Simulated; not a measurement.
Mg30Li2O32: geometry relaxation (part 1 of 3)

System: Mg30Li2O32 (defect cell, 64 atoms in the cell).
Method: DFT, PBEsol, PAW, plane waves.

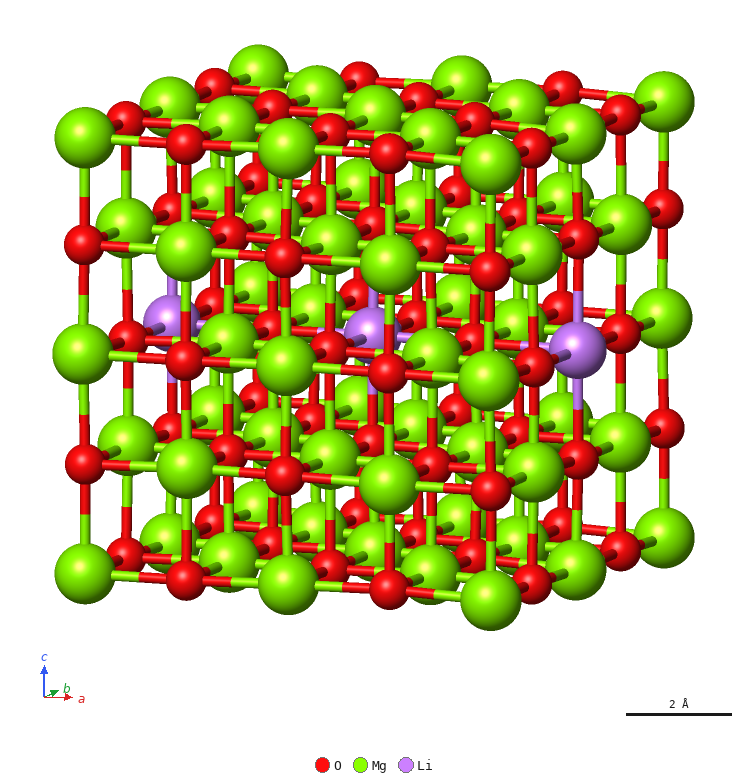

Figure 1. The starting structure (ball-and-stick view of the cell of the calculation, seen slightly off an axis).

### Summary

| quantity | value |
| --- | --- |
| outcome | converged |
| electrons treated | 498 |
| free energy | −75802.8525 eV |
| Fermi energy | 7.576 eV |
| net moment of the cell | 2.00 μB |
| largest force (length of the vector) at the end | 0.015 eV/Å |
| hardware | 16 threads of Intel Xeon, 36 GiB of memory available, shared host |
| wall time | 25 s (CPU time 5.3 min) |
| peak memory | 2.4 GiB |

The k-point mesh is coarse for a cell of this size, so the results may not be converged.

### Input file
```yaml
crystal:
  lattice:
    - [8.428808, 0.000000, 0.000000]
    - [0.000000, 8.428808, 0.000000]
    - [0.000000, 0.000000, 8.428808]
  atoms:
    - { symbol: O, position: [0.250934, 0.000090, 0.994963] }
    - { symbol: O, position: [0.250033, 0.998092, 0.499338] }
    - { symbol: O, position: [0.251748, 0.497288, 0.002280] }
    - { symbol: O, position: [0.250015, 0.499968, 0.497790], spin: 0.167 }
    - { symbol: O, position: [0.751787, 0.000798, 0.004302] }
    - { symbol: O, position: [0.750430, 0.997465, 0.501440] }
    - { symbol: O, position: [0.749590, 0.497236, 0.004641] }
    - { symbol: O, position: [0.747721, 0.498776, 0.498980], spin: 0.167 }
    - { symbol: O, position: [0.998874, 0.242554, 0.997284] }
    - { symbol: O, position: [0.003051, 0.246843, 0.495147], spin: 0.167 }
    - { symbol: O, position: [0.002288, 0.748329, 0.000993] }
    - { symbol: O, position: [0.001306, 0.750313, 0.499443], spin: 0.167 }
    - { symbol: O, position: [0.500748, 0.247150, 0.999802] }
    - { symbol: O, position: [0.498728, 0.246558, 0.501631], spin: 0.167 }
    - { symbol: O, position: [0.503789, 0.751667, 0.998790] }
    - { symbol: O, position: [0.499515, 0.750793, 0.499723], spin: 0.167 }
    - { symbol: O, position: [0.002437, 0.999405, 0.246161] }
    - { symbol: O, position: [0.000103, 0.999138, 0.749704] }
    - { symbol: O, position: [0.002935, 0.502106, 0.246295], spin: 0.167 }
    - { symbol: O, position: [0.003556, 0.503024, 0.751815], spin: 0.167 }
    - { symbol: O, position: [0.496846, 0.995810, 0.250766] }
    - { symbol: O, position: [0.495992, 0.995168, 0.750540] }
    - { symbol: O, position: [0.498057, 0.495967, 0.251366], spin: 0.167 }
    - { symbol: O, position: [0.501269, 0.500360, 0.751497], spin: 0.167 }
    - { symbol: O, position: [0.246404, 0.252528, 0.248390] }
    - { symbol: O, position: [0.252511, 0.247687, 0.750840] }
    - { symbol: O, position: [0.245021, 0.746642, 0.248660] }
    - { symbol: O, position: [0.249215, 0.750511, 0.750805] }
    - { symbol: O, position: [0.748916, 0.254242, 0.250571] }
    - { symbol: O, position: [0.744509, 0.250238, 0.751855] }
    - { symbol: O, position: [0.751655, 0.749881, 0.250097] }
    - { symbol: O, position: [0.749654, 0.752166, 0.750337] }
    - { symbol: Mg, position: [0.002254, 0.998785, 0.995230] }
    - { symbol: Mg, position: [0.996330, 0.999916, 0.498742] }
    - { symbol: Mg, position: [0.999422, 0.495382, 0.993773] }
    - { symbol: Mg, position: [0.504784, 0.995823, 0.001570] }
    - { symbol: Mg, position: [0.498524, 0.000701, 0.502877] }
    - { symbol: Mg, position: [0.503823, 0.499895, 0.005153] }
    - { symbol: Mg, position: [0.251224, 0.248526, 0.001045] }
    - { symbol: Mg, position: [0.246030, 0.254411, 0.502809] }
    - { symbol: Mg, position: [0.252506, 0.752986, 0.998322] }
    - { symbol: Mg, position: [0.250917, 0.749880, 0.499325] }
    - { symbol: Mg, position: [0.746377, 0.249531, 0.002737] }
    - { symbol: Mg, position: [0.751830, 0.249047, 0.500365] }
    - { symbol: Mg, position: [0.750550, 0.752783, 0.997122] }
    - { symbol: Mg, position: [0.749458, 0.748622, 0.496462] }
    - { symbol: Mg, position: [0.251032, 0.004433, 0.251624] }
    - { symbol: Mg, position: [0.250370, 0.001281, 0.749915] }
    - { symbol: Mg, position: [0.252621, 0.499959, 0.250641] }
    - { symbol: Mg, position: [0.251300, 0.501702, 0.748335] }
    - { symbol: Mg, position: [0.751250, 0.001638, 0.245094] }
    - { symbol: Mg, position: [0.754552, 0.999925, 0.750423] }
    - { symbol: Mg, position: [0.755778, 0.500580, 0.248660] }
    - { symbol: Mg, position: [0.751739, 0.502021, 0.746695] }
    - { symbol: Mg, position: [0.000439, 0.251018, 0.253292] }
    - { symbol: Mg, position: [0.995513, 0.251228, 0.751941] }
    - { symbol: Mg, position: [0.000645, 0.751021, 0.250351] }
    - { symbol: Mg, position: [0.002974, 0.751271, 0.750002] }
    - { symbol: Mg, position: [0.499508, 0.249555, 0.252393] }
    - { symbol: Mg, position: [0.503388, 0.248053, 0.745775] }
    - { symbol: Mg, position: [0.498856, 0.747663, 0.249576] }
    - { symbol: Mg, position: [0.498648, 0.750861, 0.751440] }
    - { symbol: Li, position: [0.004248, 0.495845, 0.498372], spin: 0.167 }
    - { symbol: Li, position: [0.496868, 0.501838, 0.499972], spin: 0.167 }
  symmetry: { detect: false }
kpoints:
  mp_grid: { grid: [1, 1, 1], shift: [0.25, 0.25, 0.25] }
hamiltonian:
  xc: pbesol
magnetization:
  spin_polarized: true
scf:
  occupations: { method: fermi_dirac, width: 0.01 }
relax:
  f_tol: 0.03
  max_steps: 80
  escape_saddle: false
  adjacent_minimum: "off"
output:
  forces: true
  eigenvalues: true
  populations: true
```

Launched with:
```bash
dft run in.yaml --threads 16 --pin off --max-ram 34200MiB --runs-dir r --events-out ev --progress --plain
```

### What the program printed
```
Pseudopotentials: kind: paw
Functional definition: PBEsol
  exchange = pbesol_x
  correlation = pbesol_c
Crystal: 64 atoms, lattice volume = 598.823 Å³
Basis set: ecut = 420 eV, 11753 PW (Γ), exchange–correlation on 120×120×120 points (8 copies of the dense FFT grid, shifted against one another)
Bands: 315, of which v1, the nominal top of the filled ones, is band 249 counted from 1 (248 counted from 0)
Symmetry: 1 space group operations
k-points: 1
Non-local potential: O, projectors of the file, l = 0: 2, l = 1: 2, l = 2: 1
Non-local potential: Mg, projectors of the file, l = 0: 3, l = 1: 2, l = 2: 1
Non-local potential: Li, projectors of the file, l = 0: 3, l = 1: 2, l = 2: 1
PAW form: soft (Blöchl's): semilocal exchange-correlation on the pseudo side does not see the compensation charge
PAW frozen core: O, regenerated for the run's functional, and the local potential with it (the file was generated under x = pbe(κ = 0.804, μ = 0.2195149727645171), c = pbe(β = 0.06672455060314922))
PAW frozen core: Mg, regenerated for the run's functional, and the local potential with it (the file was generated under x = pbe(κ = 0.804, μ = 0.2195149727645171), c = pbe(β = 0.06672455060314922))
PAW one-centre angular grid: O, 110 points (default); XC on 64 Gauss nodes
PAW one-centre angular grid: Mg, 110 points (default); XC on 64 Gauss nodes
PAW one-centre angular grid: Li, 110 points (default); XC on 64 Gauss nodes
Initial density: superposition of atomic densities (chi_scale 0.1, normalization cell, long waves kept (reshape's long-wave potential 0.29 eV rms))
Starting moments: Σ|m| = 2.004 μB on 12 of 64 sites
Initial wavefunctions: pseudopotential atomic-orbital guess
Functional: x = pbesol(κ = 0.804, μ = 0.12345679012345678), c = pbesol(β = 0.046)
SCF iter   1: F=—  HF=-75804.983944 eV  |F-HF|=—  |Δ(HF+E_count)|=         —  Δρ=3.99e-2 (↑3.86e-2 ↓3.99e-2)  dr2=2.10e1  dr2_m=2.47e-1  M=0.783 μB ∫|m|=0.961 μB  β_m=0.30  ethr=3.10e-3  ⟨swp⟩=6.0  Hψ=2714  notcnv=0  defer=23
preconditioner: auto → Kerker (q_TF=auto, 2.646 Å⁻¹)  [metal: Δε(μ)=0.009 eV  Ē_g=15.525 eV  σ=0.010 eV  W_gap=0.22  n_scr=178 (ndim 8)  ℏωp=24.2 eV  f_vac=0.000  D(μ)=47.65/eV (n_scr^D=514)]
spin=Collinear: Kerker preconditioning applied to the charge; magnetization (m = ρ↑ − ρ↓) channel mixes plain (no charge-response kernel on spin).
SCF iter   2: F=—  HF=-75803.052582 eV  |F-HF|=—  |Δ(HF+E_count)|=    1.93e0  Δρ=2.97e-2 (↑2.64e-2 ↓2.97e-2)  dr2=1.06e1  dr2_m=2.94e-1  M=1.992 μB ∫|m|=2.070 μB  β_m=0.30  ethr=3.10e-3  ⟨swp⟩=2.0  Hψ=735  notcnv=0  defer=122
preconditioner: auto → Resta (q_TF=auto, 2.646 Å⁻¹)  ε∞=3.4  [insulator: Δε(μ)=0.050 eV  Ē_g=15.596 eV  σ=0.010 eV  W_gap=0.84  n_scr=178 (ndim 8)  ℏωp=24.2 eV  f_vac=0.000  D(μ)=14.70/eV (n_scr^D=80)  ε∞_Penn≈3.4]
spin=Collinear: Resta preconditioning applied to the charge; magnetization (m = ρ↑ − ρ↓) channel mixes plain (no charge-response kernel on spin).
SCF iter   3: F=—  HF=-75802.497589 eV  |F-HF|=—  |Δ(HF+E_count)|=   5.55e-1  Δρ=2.44e-2 (↑1.96e-2 ↓2.44e-2)  dr2=9.54e0  dr2_m=1.81e-1  M=0.847 μB ∫|m|=1.044 μB  β_m=0.30  ethr=2.13e-3  ⟨swp⟩=2.0  Hψ=710  notcnv=0  defer=122
SCF iter   4: F=—  HF=-75802.268104 eV  |F-HF|=—  |Δ(HF+E_count)|=   2.29e-1  Δρ=7.84e-3 (↑7.31e-3 ↓7.84e-3)  dr2=8.00e-1  dr2_m=1.15e-1  M=2.000 μB ∫|m|=2.076 μB  β_m=0.30  ethr=1.91e-3  ⟨swp⟩=2.0  Hψ=940  notcnv=0  defer=122
SCF iter   5: F=—  HF=-75802.312804 eV  |F-HF|=—  |Δ(HF+E_count)|=   4.47e-2  Δρ=5.50e-3 (↑5.08e-3 ↓5.50e-3)  dr2=3.35e-1  dr2_m=5.73e-2  M=2.000 μB ∫|m|=2.087 μB  β_m=0.30  ethr=1.61e-4  ⟨swp⟩=2.0  Hψ=831  notcnv=0  defer=122
SCF iter   6: F=—  HF=-75802.300494 eV  |F-HF|=—  |Δ(HF+E_count)|=   1.23e-2  Δρ=7.26e-3 (↑2.87e-3 ↓7.26e-3)  dr2=3.57e-1  dr2_m=9.26e-2  M=2.000 μB ∫|m|=2.111 μB  β_m=0.30  ethr=6.73e-5  ⟨swp⟩=2.0  Hψ=718  notcnv=0  defer=122
SCF iter   7: F=—  HF=-75802.295629 eV  |F-HF|=—  |Δ(HF+E_count)|=   4.87e-3  Δρ=2.91e-3 (↑2.39e-3 ↓2.91e-3)  dr2=7.24e-2  dr2_m=1.48e-2  M=2.000 μB ∫|m|=2.124 μB  β_m=0.30  ethr=6.73e-5  ⟨swp⟩=2.0  Hψ=601  notcnv=0  defer=122
SCF iter   8: F=—  HF=-75802.299308 eV  |F-HF|=—  |Δ(HF+E_count)|=   3.68e-3  Δρ=2.80e-3 (↑1.54e-3 ↓2.80e-3)  dr2=8.08e-2  dr2_m=1.06e-2  M=2.000 μB ∫|m|=2.133 μB  β_m=0.30  ethr=1.45e-5  ⟨swp⟩=3.0  Hψ=1014  notcnv=0  defer=122
Mixer restart at iter 8: flushing history
spin-set hold released at iteration 8 (site moments contracting): the magnetisation degrees of freedom join the quasi-Newton model from the next iteration; the mixer history was flushed
SCF iter   9: F=—  HF=-75802.315026 eV  |F-HF|=—  |Δ(HF+E_count)|=   1.57e-2  Δρ=5.95e-3 (↑1.08e-3 ↓5.95e-3)  dr2=2.61e-1  dr2_m=5.18e-2  M=2.000 μB ∫|m|=2.152 μB  β_m=0.15  ethr=1.45e-5  ⟨swp⟩=3.0  Hψ=720  notcnv=0  defer=122  recentre
SCF iter  10: F=—  HF=-75802.299434 eV  |F-HF|=—  |Δ(HF+E_count)|=   1.56e-2  Δρ=1.40e-3 (↑1.22e-3 ↓1.40e-3)  dr2=6.87e-3  dr2_m=7.16e-3  M=2.000 μB ∫|m|=2.142 μB  β_m=0.39  ethr=1.45e-5  ⟨swp⟩=2.0  Hψ=720  notcnv=0  defer=122
SCF iter  11: F=—  HF=-75802.298035 eV  |F-HF|=—  |Δ(HF+E_count)|=   1.40e-3  Δρ=1.89e-3 (↑8.46e-4 ↓1.89e-3)  dr2=1.66e-2  dr2_m=8.10e-3  M=2.000 μB ∫|m|=2.155 μB  β_m=0.20  ethr=1.38e-6  ⟨swp⟩=1.5  Hψ=729  notcnv=0  defer=122
SCF iter  12: F=—  HF=-75802.299507 eV  |F-HF|=—  |Δ(HF+E_count)|=   1.47e-3  Δρ=6.25e-4 (↑6.25e-4 ↓6.12e-4)  dr2=1.70e-3  dr2_m=1.49e-3  M=2.000 μB ∫|m|=2.162 μB  β_m=0.41  ethr=1.38e-6  ⟨swp⟩=2.0  Hψ=650  notcnv=0  defer=122
SCF iter  13: F=—  HF=-75802.301254 eV  |F-HF|=—  |Δ(HF+E_count)|=   1.75e-3  Δρ=5.60e-4 (↑1.15e-4 ↓5.60e-4)  dr2=2.38e-3  dr2_m=3.88e-4  M=2.000 μB ∫|m|=2.185 μB  β_m=0.34  ethr=3.41e-7  ⟨swp⟩=2.5  Hψ=957  notcnv=0  defer=122
SCF iter  14: F=—  HF=-75802.301153 eV  |F-HF|=—  |Δ(HF+E_count)|=   1.01e-4  Δρ=2.24e-4 (↑6.39e-5 ↓2.24e-4)  dr2=2.79e-4  dr2_m=7.16e-5  M=2.000 μB ∫|m|=2.185 μB  β_m=0.51  ethr=3.41e-7  ⟨swp⟩=1.5  Hψ=618  notcnv=0  defer=122
SCF iter  15: F=—  HF=-75802.301160 eV  |F-HF|=—  |Δ(HF+E_count)|=   7.01e-6  Δρ=1.15e-4 (↑4.57e-5 ↓1.15e-4)  dr2=1.26e-4  dr2_m=1.48e-5  M=2.000 μB ∫|m|=2.186 μB  β_m=0.47  ethr=5.61e-8  ⟨swp⟩=2.0  Hψ=610  notcnv=0  defer=122
SCF iter  16: F=—  HF=-75802.301156 eV  |F-HF|=—  |Δ(HF+E_count)|=   3.94e-6  Δρ=5.59e-5 (↑1.51e-5 ↓5.59e-5)  dr2=2.26e-5  dr2_m=4.23e-6  M=2.000 μB ∫|m|=2.187 μB  β_m=0.43  ethr=2.54e-8  ⟨swp⟩=2.0  Hψ=705  notcnv=0  defer=122
SCF iter  17: F=—  HF=-75802.301155 eV  |F-HF|=—  |Δ(HF+E_count)|=   6.49e-7  Δρ=2.87e-5 (↑8.47e-6 ↓2.87e-5)  dr2=4.70e-6  dr2_m=1.15e-6  M=2.000 μB ∫|m|=2.187 μB  β_m=0.45  ethr=4.52e-9  ⟨swp⟩=12.0  Hψ=3324  notcnv=0
SCF iter  18: F=—  HF=-75802.301155 eV  |F-HF|=—  |Δ(HF+E_count)|=   2.97e-8  Δρ=1.95e-5 (↑4.68e-6 ↓1.95e-5)  dr2=2.18e-6  dr2_m=5.72e-7  M=2.000 μB ∫|m|=2.188 μB  β_m=0.69  ethr=9.44e-10  ⟨swp⟩=2.0  Hψ=1114  notcnv=0
SCF iter  19: F=-75802.301155 eV  HF=-75802.301155 eV  |F-HF|=4.60e-7  |Δ(HF+E_count)|=   6.53e-8  Δρ=6.90e-6 (↑2.39e-6 ↓6.90e-6)  dr2=5.21e-7  dr2_m=3.95e-8  M=2.000 μB ∫|m|=2.188 μB  ethr=4.38e-10  ⟨swp⟩=2.0  Hψ=1132  notcnv=0
SCF 1 converged in 19 iterations: F = -75802.301155 eV  dr2 = 5.21e-7
relax step   1: F+E_penalty+E_count = -75802.30115501 eV  Δ(F+E_penalty+E_count) = +0.000e0 eV  max|allowed force component| = 6.625e-1 eV/Å  Δτ_max = 0.0000 Å  (19 SCF iters, dr2 threshold 2.25e-5 eV, accepted)
Initial density: handed on by an earlier stage of this run
Starting moments: Σ|m| = 2.004 μB on 12 of 64 sites; this step starts from the density that it was given
Initial wavefunctions: those handed on with the density
preconditioner: auto → Resta (q_TF=auto, 2.646 Å⁻¹)  ε∞=3.4  [insulator: Δε(μ)=0.052 eV  Ē_g=15.752 eV  σ=0.010 eV  W_gap=0.86  n_scr=178 (ndim 8)  ℏωp=24.2 eV  f_vac=0.000  D(μ)=14.63/eV (n_scr^D=80)  ε∞_Penn≈3.4]
spin=Collinear: Resta preconditioning applied to the charge; magnetization (m = ρ↑ − ρ↓) channel mixes plain (no charge-response kernel on spin).
```
